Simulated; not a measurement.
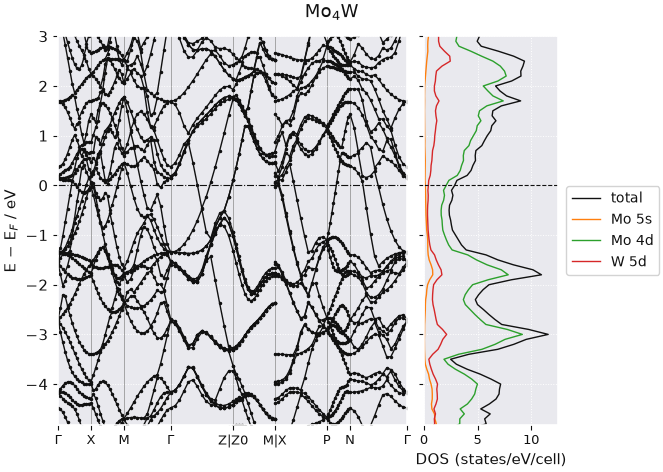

Band structure and density of states. Energies are counted from the Fermi level. The partial curves are projected on Löwdin-orthogonalised atomic shells.

### What lattice type does the k path imply?

A body-centred tetragonal lattice: the path Γ–X–M–Γ–Z|Z0–M|X–P–N–Γ runs through the special points of its Brillouin zone.

This input was run:

```
crystal:
  lattice:
    - [-3.5397002639, 3.5397002639, 1.5823729738]
    - [3.5397002639, -3.5397002639, 1.5823729738]
    - [3.5397002639, 3.5397002639, -1.5823729738]
  atoms:
    - { symbol: Mo, position: [0.6001953046, 0.1999313372, 0.8001266418] }
    - { symbol: Mo, position: [0.1999313372, 0.3998046954, 0.5997360326] }
    - { symbol: Mo, position: [0.8000686628, 0.6001953046, 0.4002639674] }
    - { symbol: Mo, position: [0.3998046954, 0.8000686628, 0.1998733582] }
    - { symbol: W, position: [0.0, 0.0, 0.0] }
basis:
  ecutwfc: 420
kpoints:
  mp_grid: { grid: [14, 14, 14] }
  band_path:
    path:
      - [[0.0, 0.0, 0.0], [-0.5, 0.5, 0.0], [-0.5, 0.5, 0.5], [0.0, 0.0, 0.0], [-0.29996027, -0.29996027, 0.29996027]]
      - [[-0.70003973, 0.29996027, 0.70003973], [-0.5, 0.5, 0.5]]
      - [[-0.5, 0.5, 0.0], [-0.75, 0.25, 0.25], [-0.5, 0.0, 0.5], [0.0, 0.0, 0.0]]
    npoints: 14
hamiltonian:
  xc: lda
scf:
  occupations: { method: gaussian, width: 0.1 }
  n_extra_bands: 12
output:
  forces: true
  stress: true
  eigenvalues: true
  populations: true
  dos: { projected: true, de: 0.02, nscf_kmesh: { grid: [17, 17, 17] } }
  bader: true
  write_density: true
  write_potential: true
  elf: true
  volumetric_format: npy
```

Command:
```bash
dft run input.yaml --threads 1 --pin off --max-ram 2560MiB --backend cpu --events-out ev --progress --plain --runs-dir out
```

### Is there a gap at the Fermi level?

A metal: bands cross the Fermi level along this path.

### Which levels at N lie nearest to the Fermi level?

At N the nearest levels lie 1.40 eV below and 0.40 eV above the Fermi level.

### What is the density of states at the Fermi level?

The density of states at the Fermi level is about 3.1 per eV and cell (mean within 0.25 eV), or 0.61 per atom.

### What carries the states at the Fermi level?

By projected weight, the states within 0.3 eV of the Fermi level are Mo 4d (80 %) and W 5d (15 %).

The structure is an invented one, so it need not be a known or stable phase. The cell is at −13 GPa in this functional. Spin-orbit coupling is left out, which matters for W.

The LDA single point behind this (5 atoms in its input) took 3.8 min of wall time on one thread of Intel Xeon Platinum 8375C (Ice Lake), with a peak memory of 1.6 GiB. The host was shared, and the program was a development build.
